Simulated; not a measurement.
**wB97M-V/aug-cc-pVTZ run of H2O (water)**

What is the electronic atomisation energy of H2O (water) at wB97M-V/aug-cc-pVTZ? 

Program for the calculation: unnamed code.

## (1) The structure to begin with

H2O has 3 atoms, charge 0, and is taken as a singlet. As SMILES, `O`. Geometry: relaxed at PBE0-D4/def2-TZVP.

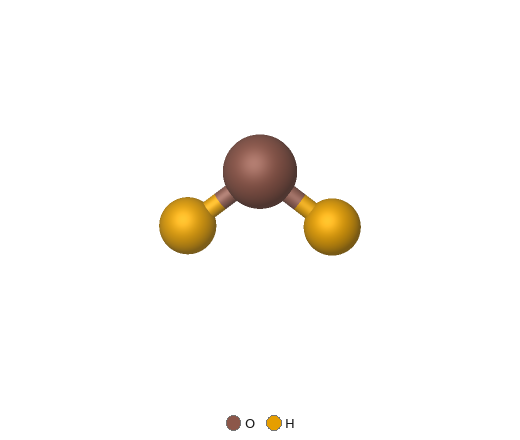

Viewed from a chosen angle; oxygen brown, hydrogen amber.

## (2) The energy at wB97M-V/aug-cc-pVTZ

Contents of run.yaml:

```yaml
basis:
  gaussian:
    orbitals: aug-cc-pVTZ
crystal:
  periodic: [false, false, false]
  atoms:
    - {symbol: O, position_ang: [-0.302700, 0.200200, -0.140600]}
    - {symbol: H, position_ang: [0.466500, 0.548400, 0.315300]}
    - {symbol: H, position_ang: [-0.163800, -0.748600, -0.174700]}
magnetization:
  spin_polarized: false
  initial_magnetization: 0
hamiltonian:
  xc: {name: wB97M-V}
accuracy: high
output: {orbitals: {seedname: orbitals}}
```

Command:

```bash
$ dft run run.yaml --threads 1 --pin off --max-ram 3480MiB --events-out events.jsonl --progress --plain --runs-dir runs
```

The program printed:

```text
Warning: RAYON_NUM_THREADS=1 ignored (pool sized by the plan → 1); use --threads N
Functional definition: wB97M-V
  name "wB97M-V"
  parameter omega = 0.3/bohr
  parameter cx = 0.15
  parameter cx01 = 1.007
  parameter cx10 = 0.259
  parameter css00 = 0.443
  parameter css04 = -1.437
  parameter css10 = -4.535
  parameter css20 = -3.390
  parameter css43 = 4.278
  parameter cos00 = 1.000
  parameter cos10 = 1.358
  parameter cos20 = 2.924
  parameter cos21 = -8.812
  parameter cos60 = -1.390
  parameter cos61 = 9.142
  parameter b = 6.0
  parameter c = 0.01
  gx(w, u) = 1 - cx + cx01*u + cx10*w
  gss(w, u) = css00 + css04*u^4 + css10*w + css20*w^2 + css43*w^4*u^3
  gos(w, u) = cos00 + cos10*w + (cos20 + cos21*u)*w^2 + (cos60 + cos61*u)*w^6
  exchange = spin_sum(e_x_unif_sr(omega)*gx(b97_w, b97_u_x)) + cx*exact_x_sr(omega) + exact_x_lr(omega)
  correlation = spin_sum(e_c_pw_mod_same_spin*gss(b97_w, b97_u_same))
      + integral(e_c_pw_mod_opposite_spin*gos(b97_w_opposite, b97_u_opposite)) + vv10(b, c)
1351 factors; integrals over basis functions are off by at most 2.9e-9 eV
251 factors; integrals over basis functions are off by at most 2.6e-9 eV
mean field evaluation 1: about -2076.5473 eV, gradient 4.6e1 eV
mean field evaluation 2: about -2075.7844 eV, gradient 5.2e1 eV
mean field evaluation 4: about -2079.8334 eV, gradient 1.1e0 eV
mean field evaluation 8: about -2079.8366 eV, gradient 7.5e-3 eV
mean field evaluation 16: about -2079.8366 eV, gradient 5.5e-7 eV
mean field -2079.83662449 eV, -76.4325861860 hartree, gradient 1.8e-8 eV, S^2 0.000000; 0 other end points of the search recorded, 0 dependent functions left out
reference -2079.83662877 eV, -76.4325863434 hartree; 5, 5 occupied and 87, 87 virtual orbitals, 1351 factors
Total energy: -2079.83662877 eV, -76.4325863434 hartree
```

Wall time 8.7 s (1 thread of Arm Neoverse V2, shared host); peak memory 0.26 GiB.

## (3) The H atom, same level

Contents of run.yaml:

```yaml
crystal:
  periodic: [false, false, false]
  atoms:
    - {symbol: H, position_ang: [0.000000, 0.000000, 0.000000]}
basis:
  gaussian:
    orbitals: aug-cc-pVTZ
magnetization:
  spin_polarized: true
  initial_magnetization: 1
hamiltonian:
  xc: {name: wB97M-V}
accuracy: high
```

Command:

```bash
$ dft run run.yaml --threads 1 --pin off --max-ram 3480MiB --events-out events.jsonl --progress --plain --runs-dir runs
```

The program printed:

```text
Warning: RAYON_NUM_THREADS=1 ignored (pool sized by the plan → 1); use --threads N
Functional definition: wB97M-V
  name "wB97M-V"
  parameter omega = 0.3/bohr
  parameter cx = 0.15
  parameter cx01 = 1.007
  parameter cx10 = 0.259
  parameter css00 = 0.443
  parameter css04 = -1.437
  parameter css10 = -4.535
  parameter css20 = -3.390
  parameter css43 = 4.278
  parameter cos00 = 1.000
  parameter cos10 = 1.358
  parameter cos20 = 2.924
  parameter cos21 = -8.812
  parameter cos60 = -1.390
  parameter cos61 = 9.142
  parameter b = 6.0
  parameter c = 0.01
  gx(w, u) = 1 - cx + cx01*u + cx10*w
  gss(w, u) = css00 + css04*u^4 + css10*w + css20*w^2 + css43*w^4*u^3
  gos(w, u) = cos00 + cos10*w + (cos20 + cos21*u)*w^2 + (cos60 + cos61*u)*w^6
  exchange = spin_sum(e_x_unif_sr(omega)*gx(b97_w, b97_u_x)) + cx*exact_x_sr(omega) + exact_x_lr(omega)
  correlation = spin_sum(e_c_pw_mod_same_spin*gss(b97_w, b97_u_same))
      + integral(e_c_pw_mod_opposite_spin*gos(b97_w_opposite, b97_u_opposite)) + vv10(b, c)
183 factors; integrals over basis functions are off by at most 1.9e-9 eV
89 factors; integrals over basis functions are off by at most 7.2e-10 eV
mean field evaluation 1: about -13.4408 eV, gradient 1.0e0 eV
mean field evaluation 2: about -13.4502 eV, gradient 1.5e-1 eV
mean field evaluation 4: about -13.4514 eV, gradient 3.4e-2 eV
mean field evaluation 8: about -13.4514 eV, gradient 2.5e-5 eV
mean field -13.45139449 eV, -0.4943296299 hartree, gradient 2.3e-10 eV, S^2 0.750000; 0 other end points of the search recorded, 0 dependent functions left out
reference -13.45140038 eV, -0.4943298461 hartree; 1, 0 occupied and 22, 23 virtual orbitals, 183 factors
Total energy: -13.45140038 eV, -0.4943298461 hartree
```

Run time: 0.86 s. Hardware: 1 thread of Arm Neoverse V2, shared host; peak memory 0.12 GiB.

## (4) The O atom, same level

Contents of in.yaml:

```yaml
crystal:
  periodic: [false, false, false]
  atoms:
    - {symbol: O, position_ang: [0.000000, 0.000000, 0.000000]}
basis:
  gaussian: {orbitals: aug-cc-pVTZ}
hamiltonian: {xc: {name: wB97M-V}}
total_charge: 0
magnetization: {spin_polarized: true, initial_magnetization: 2}
accuracy: high
```

Run the same way, it converges to -75.07500 Eh (log not shown).

## (5) Results

Level: wB97M-V/aug-cc-pVTZ.

| quantity | value |
| --- | --- |
| molecule: total energy | -76.43259 Eh |
| molecule: HOMO energy | -11.65 eV |
| molecule: LUMO energy | 0.24 eV |
| molecule: HOMO–LUMO gap | 11.89 eV |
| H atom: total energy | -0.49433 Eh |
| H atom: ⟨S²⟩ | 0.750 |
| O atom: total energy | -75.07500 Eh |
| O atom: ⟨S²⟩ | 2.004 |
| electronic atomisation energy | 10.039 eV |

**Reading.** Taking the molecule apart into free atoms costs 10.04 eV (969 kJ/mol), before zero-point energy and without spin-orbit coupling.
